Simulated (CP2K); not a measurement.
**One shape, several levels: BCNF2 (SMILES N#CB(F)F)**

Wanted: a comparison of 4 runs (BLYP-D3(BJ)/DZVP-MOLOPT-SR-GTH, PBE/DZVP-MOLOPT-SR-GTH, PBE/TZV2P-MOLOPT-PBE-GTH, revPBE-D3(BJ)/TZV2P-MOLOPT-PBE-GTH) of BCNF2. 

The calculation is run with CP2K 2026.2.

1 further run of the same task is left out (it didn't finish).

## (1) The molecule

BCNF2 has 5 atoms, charge 0, and is taken as a singlet. As SMILES, `N#CB(F)F`. Geometry: relaxed at PBE0-D4/def2-TZVP.

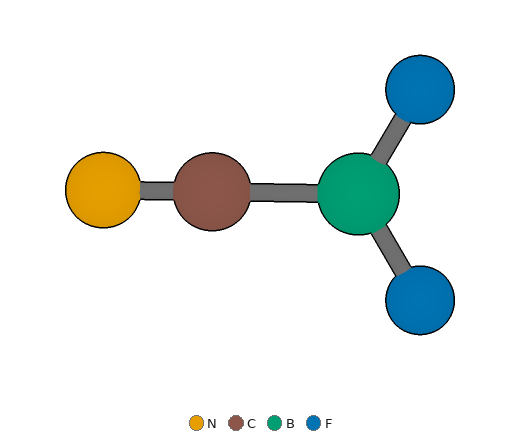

Viewed from a chosen angle; nitrogen amber, carbon brown, boron teal, fluorine blue.

## (2) A single-point energy at BLYP-D3(BJ)/DZVP-MOLOPT-SR-GTH (core potential) (run 1)

job.inp

```
&FORCE_EVAL
  METHOD Quickstep
  &DFT
    BASIS_SET_FILE_NAME BASIS_MOLOPT
    POTENTIAL_FILE_NAME GTH_POTENTIALS
    &QS
      METHOD GPW
      EPS_DEFAULT 1.0E-10
    &END QS
    &MGRID
      CUTOFF 400
      REL_CUTOFF 50
      NGRIDS 4
    &END MGRID
    &POISSON
      PERIODIC NONE
      POISSON_SOLVER WAVELET
    &END POISSON
    # self-consistent field
    &SCF
      SCF_GUESS ATOMIC
      EPS_SCF 1.0E-06
      MAX_SCF 40
      &OT
        MINIMIZER DIIS
        PRECONDITIONER FULL_ALL
      &END OT
      &OUTER_SCF
        EPS_SCF 1.0E-06
        MAX_SCF 10
      &END OUTER_SCF
    &END SCF
    # exchange and correlation
    &XC
      &XC_FUNCTIONAL BLYP
      &END XC_FUNCTIONAL
      &VDW_POTENTIAL
        POTENTIAL_TYPE PAIR_POTENTIAL
        &PAIR_POTENTIAL
          TYPE DFTD3(BJ)
          PARAMETER_FILE_NAME dftd3.dat
          REFERENCE_FUNCTIONAL BLYP
          R_CUTOFF 15
        &END PAIR_POTENTIAL
      &END VDW_POTENTIAL
    &END XC
    # extra output
    &PRINT
      &MOMENTS
        PERIODIC F
        REFERENCE COM
        MAX_MOMENT 1
      &END MOMENTS
      &MO_CUBES
        NLUMO 3
        NHOMO -1
        WRITE_CUBE F
      &END MO_CUBES
      &HIRSHFELD OFF
      &END HIRSHFELD
    &END PRINT
  &END DFT
  # structure
  &SUBSYS
    &CELL
      ABC 13.1 13.1 13.1
      PERIODIC NONE
    &END CELL
    &COORD
      N     -0.715100     1.789700     0.801000
      C     -0.319400     0.804800     0.359300
      B      0.212000    -0.517400    -0.233800
      F      1.451200    -0.872800    -0.026200
      F     -0.578700    -1.277900    -0.941900
    &END COORD
    &TOPOLOGY
      &CENTER_COORDINATES
      &END CENTER_COORDINATES
    &END TOPOLOGY
    &KIND N
      BASIS_SET DZVP-MOLOPT-SR-GTH-q5
      POTENTIAL GTH-BLYP-q5
    &END KIND
    &KIND C
      BASIS_SET DZVP-MOLOPT-SR-GTH-q4
      POTENTIAL GTH-BLYP-q4
    &END KIND
    &KIND B
      BASIS_SET DZVP-MOLOPT-SR-GTH-q3
      POTENTIAL GTH-BLYP-q3
    &END KIND
    &KIND F
      BASIS_SET DZVP-MOLOPT-SR-GTH-q7
      POTENTIAL GTH-BLYP-q7
    &END KIND
  &END SUBSYS
&END FORCE_EVAL

&GLOBAL
  PROJECT job
  RUN_TYPE ENERGY
  PRINT_LEVEL MEDIUM
&END GLOBAL
```

The run is started by

```console
$ OMP_NUM_THREADS=1 cp2k.psmp -i job.inp > job.out 2>&1
```

Log:

```text
CP2K| version string:                                       CP2K version 2026.2
[...]
 GLOBAL| Method name                                                        CP2K
[...]
 GLOBAL| Run type                                                         ENERGY
[...]
 DFT| Spin restricted Kohn-Sham (RKS) calculation                            RKS
 DFT| Multiplicity                                                             1
[...]
 DFT| Charge                                                                   0
[...]
 FUNCTIONAL| BECKE88:
 FUNCTIONAL| LYP:
[...]
 QS| Method:                                                                 GPW
[...]
 QS| Density cutoff [a.u.]:                                                200.0
[...]
 QS| Relative density cutoff [a.u.]:                                        25.0
[...]
                             - Atoms:                                          5
[...]
                             - Spherical basis functions:                     65
[...]
 Number of electrons:                                                         26
[...]
     1 OT DIIS     0.15E+00    3.8     0.18053709       -64.4394067723 -6.44E+01
[...]
  *** SCF run converged in    34 steps ***
[...]
  Overlap energy of the core charge distribution:               0.00001140908349
  Self energy of the core charge distribution:               -173.54941036670925
  Core Hamiltonian energy:                                     49.73720639084016
  Hartree energy:                                              71.37459152087412
  Exchange-correlation energy:                                -14.53566507028229
  Dispersion energy:                                           -0.00550344427903
  Total energy:                                               -66.97876956047280
[...]
 ENERGY| Total FORCE_EVAL ( QS ) energy [hartree]            -66.978769560472799
[...]
```

Wall time 1.7 min (1 thread of Intel Xeon 6975P-C (Granite Rapids), shared host); peak memory 1.5 GiB.

## (3) The energy at PBE/DZVP-MOLOPT-SR-GTH (core potential) (run 2)

mol.inp

```
&GLOBAL
  PROJECT_NAME mol
  RUN_TYPE ENERGY
  PRINT_LEVEL MEDIUM
&END GLOBAL

&FORCE_EVAL
  METHOD QS
  &DFT
    BASIS_SET_FILE_NAME BASIS_MOLOPT
    POTENTIAL_FILE_NAME GTH_POTENTIALS
    &QS
      METHOD GPW
      EPS_DEFAULT 1.0E-10
    &END QS
    &MGRID
      CUTOFF 400
      REL_CUTOFF 50
      NGRIDS 4
    &END MGRID
    &POISSON
      PERIODIC NONE
      POISSON_SOLVER WAVELET
    &END POISSON
    &SCF
      SCF_GUESS ATOMIC
      EPS_SCF 1.0E-06
      MAX_SCF 100
      ADDED_MOS 10
      &DIAGONALIZATION
        ALGORITHM STANDARD
      &END DIAGONALIZATION
      &MIXING
        METHOD BROYDEN_MIXING
        ALPHA 0.3
        NBUFFER 8
      &END MIXING
    &END SCF
    &XC
      &XC_FUNCTIONAL PBE
      &END XC_FUNCTIONAL
    &END XC
    &PRINT
      &MOMENTS
        PERIODIC F
        REFERENCE COM
        MAX_MOMENT 1
      &END MOMENTS
      &MO ON
        ENERGIES T
        OCCUPATION_NUMBERS T
        NDIGITS 6
        &EACH
          QS_SCF 0
        &END EACH
        ADD_LAST NUMERIC
      &END MO
      &HIRSHFELD OFF
      &END HIRSHFELD
    &END PRINT
  &END DFT
  &SUBSYS
    &CELL
      ABC 13.1 13.1 13.1
      PERIODIC NONE
    &END CELL
    &COORD
      N      5.466850     8.083800     7.421450
      C      5.862550     7.098900     6.979750
      B      6.393950     5.776700     6.386650
      F      7.633150     5.421300     6.594250
      F      5.603250     5.016200     5.678550
    &END COORD
    &KIND N
      BASIS_SET DZVP-MOLOPT-SR-GTH-q5
      POTENTIAL GTH-PBE-q5
    &END KIND
    &KIND C
      BASIS_SET DZVP-MOLOPT-SR-GTH-q4
      POTENTIAL GTH-PBE-q4
    &END KIND
    &KIND B
      BASIS_SET DZVP-MOLOPT-SR-GTH-q3
      POTENTIAL GTH-PBE-q3
    &END KIND
    &KIND F
      BASIS_SET DZVP-MOLOPT-SR-GTH-q7
      POTENTIAL GTH-PBE-q7
    &END KIND
  &END SUBSYS
&END FORCE_EVAL
```

The run is started by

```console
$ OMP_NUM_THREADS=1 cp2k.psmp mol.inp > mol.out
```

Log:

```text
CP2K| version string:                                       CP2K version 2026.2
[...]
 GLOBAL| Method name                                                        CP2K
[...]
 GLOBAL| Run type                                                         ENERGY
[...]
 DFT| Spin restricted Kohn-Sham (RKS) calculation                            RKS
 DFT| Multiplicity                                                             1
[...]
 DFT| Charge                                                                   0
[...]
 FUNCTIONAL| PBE:
 QS| Method:                                                                 GPW
[...]
 QS| Density cutoff [a.u.]:                                                200.0
[...]
 QS| Relative density cutoff [a.u.]:                                        25.0
[...]
                             - Atoms:                                          5
[...]
                             - Spherical basis functions:                     65
[...]
 Number of electrons:                                                         26
[...]
     1 NoMix/Diag. 0.30E+00    3.9     1.42064515       -66.6631166216 -6.67E+01
[...]
    21 Broy./Diag. 0.30E+00    3.8     0.00000074       -67.0217341849 -5.32E-06
  *** SCF run converged in    21 steps ***
[...]
  Overlap energy of the core charge distribution:               0.00001101123890
  Self energy of the core charge distribution:               -172.86993119493133
  Core Hamiltonian energy:                                     49.61639633907281
  Hartree energy:                                              70.82249294233088
  Exchange-correlation energy:                                -14.59070328260841
  Total energy:                                               -67.02173418489713
[...]
 ENERGY| Total FORCE_EVAL ( QS ) energy [hartree]            -67.021734184897127
[...]
```

It took 83 s on 1 thread of Intel Xeon 6975P-C (Granite Rapids), shared host; peak memory 2.7 GiB.

## (4) A single-point energy at PBE/TZV2P-MOLOPT-PBE-GTH (core potential) (run 3)

gas.inp

```
&FORCE_EVAL
   METHOD Quickstep
   &DFT
      BASIS_SET_FILE_NAME BASIS_MOLOPT_UZH
      POTENTIAL_FILE_NAME POTENTIAL_UZH
      &QS
         METHOD GPW
         EPS_DEFAULT 1.0E-10
      &END QS
      &MGRID
         CUTOFF 400
         REL_CUTOFF 50
         NGRIDS 4
      &END MGRID
      &POISSON
         PERIODIC NONE
         POISSON_SOLVER WAVELET
      &END POISSON
      &SCF
         SCF_GUESS ATOMIC
         EPS_SCF 1.0E-06
         MAX_SCF 100
         ADDED_MOS 5
         &DIAGONALIZATION
            ALGORITHM STANDARD
         &END DIAGONALIZATION
         &MIXING
            METHOD BROYDEN_MIXING
            ALPHA 0.3
            NBUFFER 8
         &END MIXING
      &END SCF
      &XC
         &XC_FUNCTIONAL PBE
         &END XC_FUNCTIONAL
      &END XC
      &PRINT
         &MOMENTS
            PERIODIC F
            REFERENCE COM
            MAX_MOMENT 1
         &END MOMENTS
         &MO ON
            ENERGIES T
            OCCUPATION_NUMBERS T
            NDIGITS 6
            &EACH
               QS_SCF 0
            &END EACH
            ADD_LAST NUMERIC
         &END MO
         &HIRSHFELD OFF
         &END HIRSHFELD
      &END PRINT
   &END DFT
   &SUBSYS
      &CELL
         ABC 13.1 13.1 13.1
         PERIODIC NONE
      &END CELL
      &COORD
         N      5.466850     8.083800     7.421450
         C      5.862550     7.098900     6.979750
         B      6.393950     5.776700     6.386650
         F      7.633150     5.421300     6.594250
         F      5.603250     5.016200     5.678550
      &END COORD
      &KIND N
         BASIS_SET TZV2P-MOLOPT-PBE-GTH-q5
         POTENTIAL GTH-PBE-q5
      &END KIND
      &KIND C
         BASIS_SET TZV2P-MOLOPT-PBE-GTH-q4
         POTENTIAL GTH-PBE-q4
      &END KIND
      &KIND B
         BASIS_SET TZV2P-MOLOPT-PBE-GTH-q3
         POTENTIAL GTH-PBE-q3
      &END KIND
      &KIND F
         BASIS_SET TZV2P-MOLOPT-PBE-GTH-q7
         POTENTIAL GTH-PBE-q7
      &END KIND
   &END SUBSYS
&END FORCE_EVAL

&GLOBAL
   PROJECT gas
   RUN_TYPE ENERGY
   PRINT_LEVEL MEDIUM
&END GLOBAL
```

The run is started by

```console
$ OMP_NUM_THREADS=1 cp2k.psmp gas.inp > gas.out
```

Log:

```text
CP2K| version string:                                       CP2K version 2026.2
[...]
 GLOBAL| Method name                                                        CP2K
[...]
 GLOBAL| Run type                                                         ENERGY
[...]
 DFT| Spin restricted Kohn-Sham (RKS) calculation                            RKS
 DFT| Multiplicity                                                             1
[...]
 DFT| Charge                                                                   0
[...]
 FUNCTIONAL| PBE:
 QS| Method:                                                                 GPW
[...]
 QS| Density cutoff [a.u.]:                                                200.0
[...]
 QS| Relative density cutoff [a.u.]:                                        25.0
[...]
                             - Atoms:                                          5
[...]
                             - Spherical basis functions:                    145
[...]
 Number of electrons:                                                         26
[...]
     1 NoMix/Diag. 0.30E+00    3.9     1.34581213       -66.6807080652 -6.67E+01
[...]
    25 Broy./Diag. 0.30E+00    3.8     0.00000080       -67.0266387905 -8.49E-08
  *** SCF run converged in    25 steps ***
[...]
  Overlap energy of the core charge distribution:               0.00001109671956
  Self energy of the core charge distribution:               -172.94018943267992
  Core Hamiltonian energy:                                     49.64514212377534
  Hartree energy:                                              70.85690132324338
  Exchange-correlation energy:                                -14.58850390158823
  Total energy:                                               -67.02663879052986
[...]
 ENERGY| Total FORCE_EVAL ( QS ) energy [hartree]            -67.026638790529859
[...]
```

Run time: 97 s. Hardware: 1 thread of Intel Xeon 6975P-C (Granite Rapids), shared host; peak memory 2.7 GiB.

## (5) The energy at revPBE-D3(BJ)/TZV2P-MOLOPT-PBE-GTH (core potential) (run 4)

run.inp

```
&FORCE_EVAL
  METHOD Quickstep
  &DFT
    BASIS_SET_FILE_NAME BASIS_MOLOPT_UZH
    POTENTIAL_FILE_NAME POTENTIAL_UZH
    &QS
      METHOD GPW
      EPS_DEFAULT 1.0E-10
    &END
    &MGRID
      CUTOFF 400
      REL_CUTOFF 50
      NGRIDS 4
    &END
    &POISSON
      PERIODIC NONE
      POISSON_SOLVER WAVELET
    &END
    &SCF
      SCF_GUESS ATOMIC
      EPS_SCF 1.0E-06
      MAX_SCF 40
      &OT
        MINIMIZER DIIS
        PRECONDITIONER FULL_ALL
      &END
      &OUTER_SCF
        EPS_SCF 1.0E-06
        MAX_SCF 10
      &END
    &END
    &XC
      &XC_FUNCTIONAL
        &PBE
          PARAMETRIZATION REVPBE
        &END
      &END
      &VDW_POTENTIAL
        POTENTIAL_TYPE PAIR_POTENTIAL
        &PAIR_POTENTIAL
          TYPE DFTD3(BJ)
          PARAMETER_FILE_NAME dftd3.dat
          REFERENCE_FUNCTIONAL revPBE
          R_CUTOFF 15
        &END
      &END
    &END
    &PRINT
      &MOMENTS
        PERIODIC F
        REFERENCE COM
        MAX_MOMENT 1
      &END
      &MO_CUBES
        NLUMO 1
        NHOMO -1
        WRITE_CUBE F
      &END
      &HIRSHFELD OFF
      &END
    &END
  &END
  &SUBSYS
    &CELL
      ABC 13.1 13.1 13.1
      PERIODIC NONE
    &END
    &COORD
      UNIT bohr
      N     -1.3513432     3.3820428     1.5136706
      C     -0.6035785     1.5208516     0.6789786
      B      0.4006219    -0.9777443    -0.4418180
      F      2.7423706    -1.6493530    -0.0495108
      F     -1.0935845    -2.4148810    -1.7799330
    &END
    &TOPOLOGY
      &CENTER_COORDINATES
      &END
    &END
    &KIND N
      BASIS_SET TZV2P-MOLOPT-PBE-GTH-q5
      POTENTIAL GTH-PBE-q5
    &END
    &KIND C
      BASIS_SET TZV2P-MOLOPT-PBE-GTH-q4
      POTENTIAL GTH-PBE-q4
    &END
    &KIND B
      BASIS_SET TZV2P-MOLOPT-PBE-GTH-q3
      POTENTIAL GTH-PBE-q3
    &END
    &KIND F
      BASIS_SET TZV2P-MOLOPT-PBE-GTH-q7
      POTENTIAL GTH-PBE-q7
    &END
  &END
&END

&GLOBAL
  PROJECT_NAME run
  RUN_TYPE ENERGY
  PRINT_LEVEL MEDIUM
&END
```

The run is started by

```console
$ OMP_NUM_THREADS=1 cp2k.psmp -i run.inp > run.out 2>&1
```

Log:

```text
CP2K| version string:                                       CP2K version 2026.2
[...]
 GLOBAL| Method name                                                        CP2K
[...]
 GLOBAL| Run type                                                         ENERGY
[...]
 DFT| Spin restricted Kohn-Sham (RKS) calculation                            RKS
 DFT| Multiplicity                                                             1
[...]
 DFT| Charge                                                                   0
[...]
 FUNCTIONAL| PBE:
[...]
 QS| Method:                                                                 GPW
[...]
 QS| Density cutoff [a.u.]:                                                200.0
[...]
 QS| Relative density cutoff [a.u.]:                                        25.0
[...]
                             - Atoms:                                          5
[...]
                             - Spherical basis functions:                    145
[...]
 Number of electrons:                                                         26
[...]
     1 OT DIIS     0.15E+00    3.9     0.16992666       -63.8054431704 -6.38E+01
[...]
  *** SCF run converged in     4 steps ***
[...]
  Overlap energy of the core charge distribution:               0.00001109672411
  Self energy of the core charge distribution:               -172.94018943267992
  Core Hamiltonian energy:                                     49.72637317981581
  Hartree energy:                                              70.79374864409179
  Exchange-correlation energy:                                -14.67569011952040
  Dispersion energy:                                           -0.00657949259193
  Total energy:                                               -67.10232612416053
[...]
 HOMO - LUMO gap [eV] :    6.020505
 ENERGY| Total FORCE_EVAL ( QS ) energy [hartree]            -67.102326124160527
[...]
```

Wall time 2.3 min (1 thread of Intel Xeon 6975P-C (Granite Rapids), shared host); peak memory 1.5 GiB.

## (6) All runs side by side

| run | level | core potential | iteration cap | energy (Eh) | dipole moment (D) | HOMO energy (eV) | LUMO energy (eV) | wall time |
| --- | --- | --- | --- | --- | --- | --- | --- | --- |
| 1 | BLYP-D3(BJ)/DZVP-MOLOPT-SR-GTH (core potential) | GTH-BLYP | 40 | -66.978770 | 1.81 | -9.02 | -3.08 | 1.7 min |
| 2 | PBE/DZVP-MOLOPT-SR-GTH (core potential) | GTH-PBE | 100 | -67.021734 | 1.84 | -9.23 | -3.28 | 83 s |
| 3 | PBE/TZV2P-MOLOPT-PBE-GTH (core potential) | GTH-PBE | 100 | -67.026639 | 1.85 | -9.28 | -3.29 | 97 s |
| 4 | revPBE-D3(BJ)/TZV2P-MOLOPT-PBE-GTH (core potential) | GTH-PBE | 40 | -67.102326 | 1.85 | -9.22 | -3.20 | 2.3 min |

## (7) Results

| quantity | value |
| --- | --- |
| run 4: total energy | -67.10233 Eh |
| run 4: dipole moment | 1.85 D |
| run 4: HOMO energy | -9.22 eV |
| run 4: LUMO energy | -3.20 eV |
| run 4: HOMO–LUMO gap | 6.02 eV |
| run 4: dispersion energy | -17.27 kJ/mol |

**Reading.** The dipole moment (its size) runs from 1.81 D (BLYP-D3(BJ)/DZVP-MOLOPT-SR-GTH) to 1.85 D (revPBE-D3(BJ)/TZV2P-MOLOPT-PBE-GTH). The two ends differ in method and basis. The HOMO–LUMO gap runs from 5.94 eV (BLYP-D3(BJ)/DZVP-MOLOPT-SR-GTH) to 6.02 eV (revPBE-D3(BJ)/TZV2P-MOLOPT-PBE-GTH). Totals of different functionals can't be ranked against each other. All runs together took 7 min, the longest 2.3 min.
